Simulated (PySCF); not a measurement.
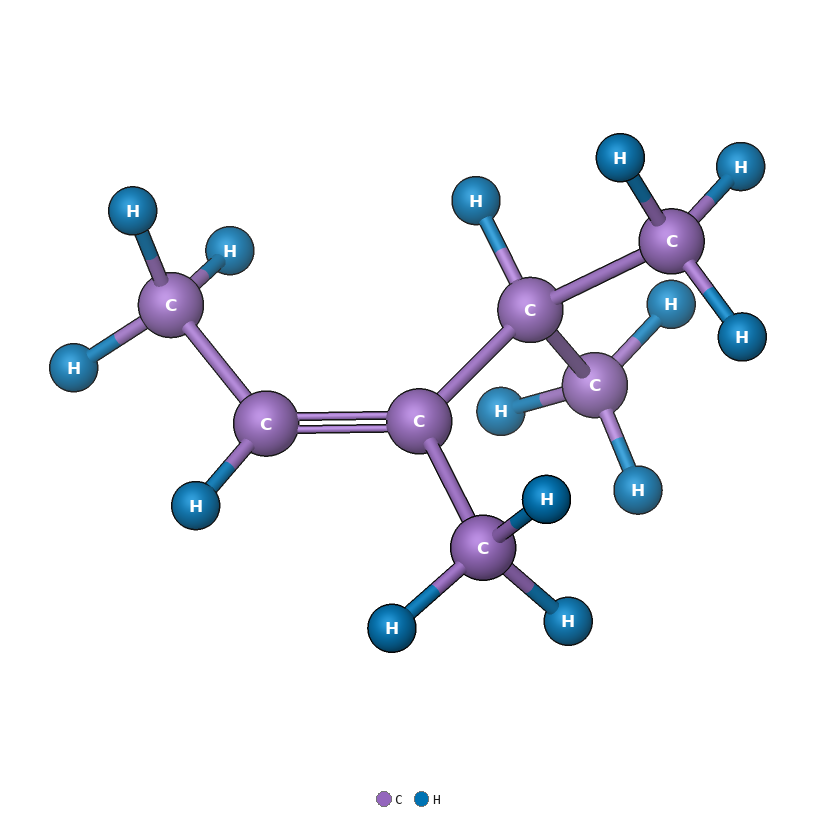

Rendered structure (ball-and-stick style). Double and triple bonds are drawn as two and three sticks.

Geometry: a frame of a GFN2-xTB molecular-dynamics simulation, not a minimum.

What does the picture show?

It has 21 atoms: 7 carbon and 14 hydrogen (C7H14). Its SMILES string is `C/C=C(/C)C(C)C`. It has no ring. Among its groups: alkene. Coordination: 5 C tetrahedral; 2 C trigonal planar.

Cost: the PBE0/pcSseg-1 NMR shielding run behind this (21 atoms in its input) took 80 s (wall time) on one thread (processor not recorded).
